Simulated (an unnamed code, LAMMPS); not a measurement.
# Molecular dynamics of amorphous polyacrylonitrile (as short chains C14N4H18) at 480 K (108 atoms), part 4 of 4

Aim: follow amorphous polyacrylonitrile (as short chains C14N4H18) at 480 K (108 atoms) for a short time with forces from DFT, then look at structure and electrons in the last frame.

unnamed code; Kohn-Sham DFT, PBE+D3(BJ), PAW (set soft_2), plane waves.

The cell: 42 C, 12 N and 54 H. The network of contacts between molecules at the start is that of the classical potential that made the cell. The density was typed from a rule of thumb and may lie off the real one at this temperature. Only the Γ point is sampled, in a cell whose shortest periodic width is 11 Å.

So far. Step 4 (Dynamics at 480 K): Over the second half of 200 fs the temperature averages 483 K with swings of 20 K r.m.s. The conserved energy stays within 0.17 meV/atom, peak to peak. From first frame to last H has the largest mean square displacement, 0.79 Å² at the end; the farthest move is 2.03 Å. The run spans 0.20 ps, too short for its means to be equilibrium values.

**7. A run with a doubtful setting**

A doubtful change is made on purpose, to see how the program answers.

input.yaml reads:

```yaml
crystal:
  lattice:
    - [10.69066, 0.0, 0.0]
    - [0.0, 10.69066, 0.0]
    - [0.0, 0.0, 10.69066]
  atoms:
    [... the 108 atom lines of step 6 ...]
kpoints:
  mp_grid: { grid: [1, 1, 1] }
hamiltonian:
  xc: pbe
  dispersion: d3bj
scf:
  occupations: { method: gaussian, width: 0.05 }
  mixing: { algorithm: anderson, beta: 1.0, ndim: 1, preconditioner: none }
  max_iter: 100
output:
  forces: true
```

Launch:

```sh
dft run input.yaml --threads 4 --pin off --max-ram 8192MiB --backend cpu --events-out ev --progress --plain --runs-dir out
```

Numbers of over 12 decimals in the logs are rounded to 6 here.

What it wrote:

```text
Engine: dft, aarch64-unknown-linux-gnu
Pseudopotentials: kind: paw
Pseudopotential: C, paw, valence charge 4, recommended cutoff 420 eV (normal), C.paw
Pseudopotential: N, paw, valence charge 5, recommended cutoff 420 eV (normal), N.paw
Pseudopotential: H, paw, valence charge 1, recommended cutoff 420 eV (normal), H.paw
[... 5 lines on functional and potentials left out ...]
Crystal: 108 atoms, lattice volume = 1221.838 Å³
Basis set: ecut = 420 eV, 23847 PW (Γ), exchange–correlation on 144×144×144 points (8 copies of the dense FFT grid, shifted against one another)
Bands: 249, of which v1, the nominal top of the filled ones, is band 141 counted from 1 (140 counted from 0)
Symmetry: 1 space group operations
Space group: P1 (ITA 1), of the structure as read, at distance tolerance 1.1e-4 Å
k-points: 1
[... 7 lines on functional and potentials left out ...]
Initial density: superposition of atomic densities (neutral atoms: chi_scale 0, normalization atom), corrected by the library's trained network
Initial wavefunctions: pseudopotential atomic-orbital guess
Functional: x = pbe(κ = 0.804, μ = 0.219515), c = pbe(β = 0.066725)
SCF iter   1: F=—  HF=-16004.393573 eV  |F-HF|=—  |Δ(HF+E_count)|=         —  Δρ=5.07e-3  dr2=5.18e-1  ethr=1.77e-3  ⟨swp⟩=6.0  Hψ=1151  notcnv=0  defer=35
SCF iter   2: F=—  HF=-16005.148150 eV  |F-HF|=—  |Δ(HF+E_count)|=   7.55e-1  Δρ=1.42e-2  dr2=3.90e0  ethr=1.84e-4  ⟨swp⟩=3.0  Hψ=437  notcnv=0  defer=103
SCF iter   3: F=—  HF=-16013.719704 eV  |F-HF|=—  |Δ(HF+E_count)|=    8.57e0  Δρ=5.11e-2  dr2=4.59e1  ethr=1.84e-4  ⟨swp⟩=5.0  Hψ=580  notcnv=0  defer=104
SCF iter   4: F=—  HF=-16115.111582 eV  |F-HF|=—  |Δ(HF+E_count)|=    1.01e2  Δρ=1.62e-1  dr2=4.97e2  ethr=1.84e-4  ⟨swp⟩=8.0  Hψ=729  notcnv=0  defer=103
SCF iter   5: F=—  HF=-16931.973431 eV  |F-HF|=—  |Δ(HF+E_count)|=    8.17e2  Δρ=3.99e-1  dr2=4.35e3  ethr=1.84e-4  ⟨swp⟩=11.0  Hψ=1153  notcnv=0  defer=108
SCF iter   6: F=—  HF=-29216.154692 eV  |F-HF|=—  |Δ(HF+E_count)|=    1.23e4  Δρ=1.00e0  dr2=6.98e4  ethr=1.84e-4  ⟨swp⟩=39.0  Hψ=6727  notcnv=0  defer=106
SCF iter   7: F=—  HF=-122042.251386 eV  |F-HF|=—  |Δ(HF+E_count)|=    9.28e4  Δρ=1.43e0  dr2=2.18e5  ethr=1.84e-4  ⟨swp⟩=46.0  Hψ=10190  notcnv=27  defer=108
SCF iter   8: F=—  HF=-182650.456258 eV  |F-HF|=—  |Δ(HF+E_count)|=    6.06e4  Δρ=1.50e0  dr2=2.31e5  ethr=1.84e-4  ⟨swp⟩=46.0  Hψ=10491  notcnv=120  defer=107
SCF iter   9: F=—  HF=-135091.883504 eV  |F-HF|=—  |Δ(HF+E_count)|=    4.76e4  Δρ=1.51e0  dr2=2.40e5  ethr=1.84e-4  ⟨swp⟩=46.0  Hψ=9357  notcnv=16  defer=107
WARN: SCF iteration 9: the Harris–Foulkes energy stands at -1.3509e5 eV, against -16004.3936 eV at iteration 1 (that of least residual so far), and has stood under the runaway watch's bar for 3 iterations running; the SCF is not ended for it (`scf.max_iter` in the input reference has the rule and what to try)
SCF iter  10: F=—  HF=-192121.271534 eV  |F-HF|=—  |Δ(HF+E_count)|=    5.70e4  Δρ=1.51e0  dr2=2.40e5  ethr=1.84e-4  ⟨swp⟩=46.0  Hψ=10689  notcnv=106  defer=107
SCF iter  11: F=—  HF=-135012.151176 eV  |F-HF|=—  |Δ(HF+E_count)|=    5.71e4  Δρ=1.50e0  dr2=2.39e5  ethr=1.84e-4  ⟨swp⟩=46.0  Hψ=9747  notcnv=42  defer=22
automatic band count: iteration 11 solves 163 bands in place of 249: the levels show a gap, and the empty bands left out lie too high to hold charge; the band table lists the bands solved (type scf.n_extra_bands for more)
SCF iter  12: F=—  HF=-190987.365530 eV  |F-HF|=—  |Δ(HF+E_count)|=    5.60e4  Δρ=1.51e0  dr2=2.37e5  ethr=1.84e-4  ⟨swp⟩=46.0  Hψ=10638  notcnv=130  defer=22
```

The job ended after 60 s (4 threads of Arm Neoverse V2, shared host; peak memory 1 GiB).

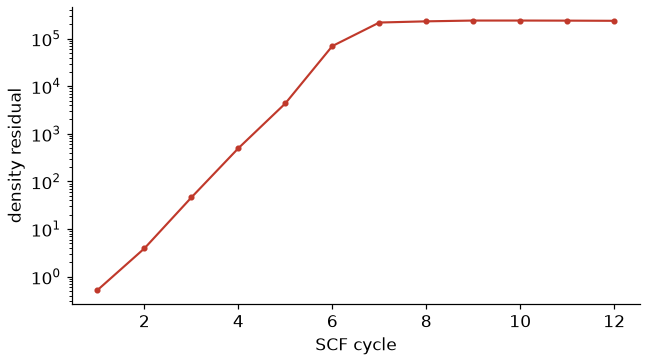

Residual by cycle in this run.

The run was cut off at its time limit.

After 12 cycles the residual stands at 2.4e5.

The change made on purpose: scf.mixing.algorithm = "anderson", scf.mixing.beta = 1.0, scf.mixing.ndim = 1 and scf.mixing.preconditioner = "none".

**8. With basis.ecutwfc = "550 eV" and scf.convergence.dr2_threshold = 0.0001**

Changed here: basis.ecutwfc = "550 eV" and scf.convergence.dr2_threshold = 0.0001.

input.yaml, the sections that differ from step 7:

```yaml
scf:
  occupations: { method: gaussian, width: 0.05 }
  convergence: { dr2_threshold: 0.0001 }
output:
  forces: true
  stress: true
  populations: intrinsic
  dos:
    method: { smearing: { sigma: 0.08 } }
    de: 0.1
    projected: { site_lists: { C: [C], H: [H], "N": ["N"] } }
  eigenvalues: true
basis:
  ecutwfc: "550 eV"
# crystal, kpoints, hamiltonian: as in step 7
```

What it wrote:

```text
Warning: scf.convergence.dr2_threshold = 1e-4 eV is looser than this run's default, which is 1e-7 eV or tighter. The error in the forces grows as the threshold's square root, so leave the key out unless less accurate forces are enough
Warning: output.stress: scf.convergence.dr2_threshold = 1e-4 eV is looser than the 1.08e-8 eV advised for a printed stress (1e-10 eV for each atom of the cell: 108). What an SCF threshold leaves in a stress goes as its square root, and in the free energy as the threshold itself, and one threshold admits the most on a small cell: [...]
[...]
Crystal: 108 atoms, lattice volume = 1221.838 Å³
Basis set: ecut = 550 eV, 35729 PW (Γ), exchange–correlation on 180×180×180 points (8 copies of the dense FFT grid, shifted against one another)
Bands: 249, of which v1, the nominal top of the filled ones, is band 141 counted from 1 (140 counted from 0)
Symmetry: 1 space group operations
[...]
k-points: 1
[...]
SCF iter   1: F=—  HF=-16004.704621 eV  |F-HF|=—  |Δ(HF+E_count)|=         —  Δρ=5.18e-3  dr2=5.20e-1  ethr=1.77e-3  ⟨swp⟩=6.0  Hψ=1151  notcnv=0  defer=35
[...]
SCF iter   7: F=-16004.656254 eV  HF=-16004.656257 eV  |F-HF|=3.19e-6  |Δ(HF+E_count)|=   9.49e-6  Δρ=3.58e-5  dr2=1.97e-5  ethr=3.55e-8  ⟨swp⟩=13.0  Hψ=1620  notcnv=0
SCF 1 converged in 7 iterations: F = -16004.656254 eV  dr2 = 1.97e-5
[...]
SCF converged after 7 iterations
Free energy (F): -16004.656254 eV
[...]
Internal energy: -16004.656254 eV  (E = F + TS)
E sigma→0 (E₀):  -16004.656254 eV
Fermi energy:    0.622670 eV
[...]
--- Forces (eV/Å), atoms counted from 1 ---
  atom   1  C     -0.79201066     0.90487841     0.05486035
  atom   2  C     -3.07043756    -0.11827451    -0.09616775
  atom   3  C      1.25643248    -2.09224710     0.43669255
  atom   4  C      1.79983011     0.43395969    -0.78069112
  atom   5  N     -1.80302590     0.10979348     0.02308396
  atom   6  C      0.17099195     0.46327720    -2.67781791
  atom   7  C      0.76449318     0.68084900     3.27088104
  atom   8  C     -0.41945924    -0.74778672     0.28034015
  atom   9  N     -0.16728067     0.56368650    -0.15720835
  atom  10  C     -0.64728897     1.72422731    -2.21725703
  atom  11  C     -1.02186553     0.28792947    -0.11202090
  atom  12  C      1.54304097    -0.97250360     2.38346920
  atom  13  N     -0.79250771     0.46638403    -1.86399209
  atom  14  C      1.09694822    -0.76848404    -0.09534656
[...]
atom 107  H      0.76536992    -0.05053002     0.05615665
  atom 108  H     -0.51323418    -0.76108378    -0.44807862
  max |Σ_I F_I| component: 5.61e-4 eV/Å
--- Stress (GPa, compression-positive) ---
        1.222399      -0.923599       0.832490
       -0.923594      -1.251877       0.083821
        0.832487       0.083822      -1.740958
  P = ⅓ Tr σ = -0.5901 GPa (-5.901 kbar)
--- Band table (eV) ---
[...]
--- intrinsic populations: 108 sites ---
  site symbol       q [e]
     0      C      4.5282
     1      C      4.3144
     2      C      4.1976
[...]
107      H      0.7956
  spilling = 0.000000 (of n_electrons = 282.000000)
```

The job ended after 13 s (4 threads; peak memory 1.7 GiB).

The program notes that the SCF threshold is loose for forces and the SCF threshold is loose for the stress.

Forces differ from those of the single point at the last frame by 4.7 meV/Å r.m.s., 0.37 % of their size; the energy by -2.9 meV/atom.

**9. What came out**

| Property | Result |
| --- | --- |
| mean temperature, second half | 482.7 K |
| temperature swing, second half | 20.34 K |
| slope of the conserved energy against time, by least squares | 0.0161 meV/atom/ps |
| free energy per atom | -148.1884 eV/atom |
| pressure | -0.5714 GPa |
| r.m.s. force component | 1.247 eV/Å |
| gap (highest filled to lowest empty level) | 5.656 eV |
| wall time of the 5 DFT runs | 23 min |

What this shows: Over the second half of 200 fs the temperature averages 483 K with swings of 20 K r.m.s. The conserved energy stays within 0.17 meV/atom, peak to peak. The run spans 0.20 ps, too short for its means to be equilibrium values. Counting bonds as in the table, 71 % of C atoms have 4, all H atoms have 1 and all N atoms have 1 bonded neighbour. The highest filled and lowest empty levels differ by 5.66 eV (at Γ alone); a semilocal functional tends to put such gaps too low. In a disordered cell it changes from sample to sample, and tail or defect levels can set it.

What to keep in mind: The network of contacts between molecules at the start is that of the classical potential that made the cell; DFT moved the atoms only locally, and no bond changed. The pressure of a single frame lacks the kinetic term, about 0.59 GPa here.

[Logs are printed without paths, hosts, clocks, repeated set-up lines and the standing remarks that a program may print on its own settings, such as how far it seeks lower states.]

[Hosts, paths, dates, database ids (printed as entryN), source tags and the programs' standing remarks are cut or masked in the printed files.]
